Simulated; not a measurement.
# Band structure of honeycomb BAs monolayer

Honeycomb BAs monolayer, a = 3.375 Å in the plane. The plot shows bands calculated with the PBE functional (a plane-wave cutoff of 420 eV and 18 × 18 × 1 k-points). Zero is the top of the valence band.

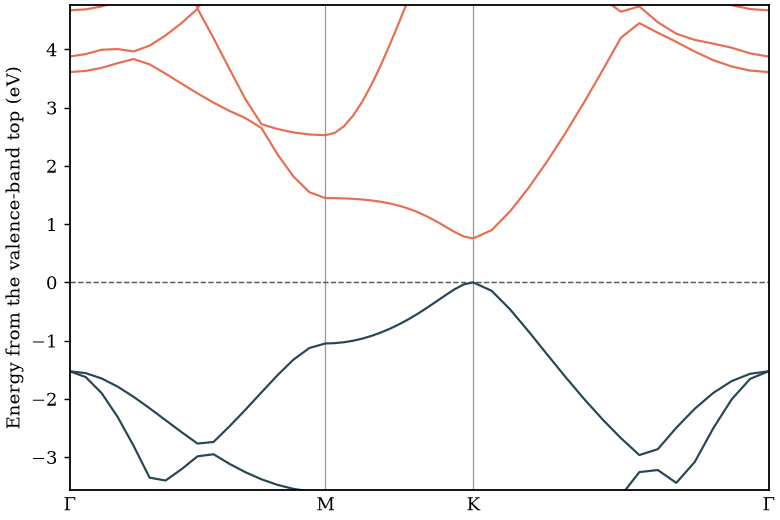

## Questions

1. Where on the path is the highest filled state?
2. Where does the lowest empty state lie?
3. Is the gap on this path direct, and how large is it?

## Answers

1. At K.
2. At K.
3. Direct, 0.75 eV.

PBE as a rule gives too small a gap, so the measured one is probably larger. Spin–orbit coupling isn't included.

Cost of the run (SCF, bands and DOS, PBE-D3(BJ), BAs, 2 atoms, k-mesh 18×18×1, cutoff 420 eV): 10 s of wall time on 2 threads of Intel Xeon at 2.70GHz, shared host.
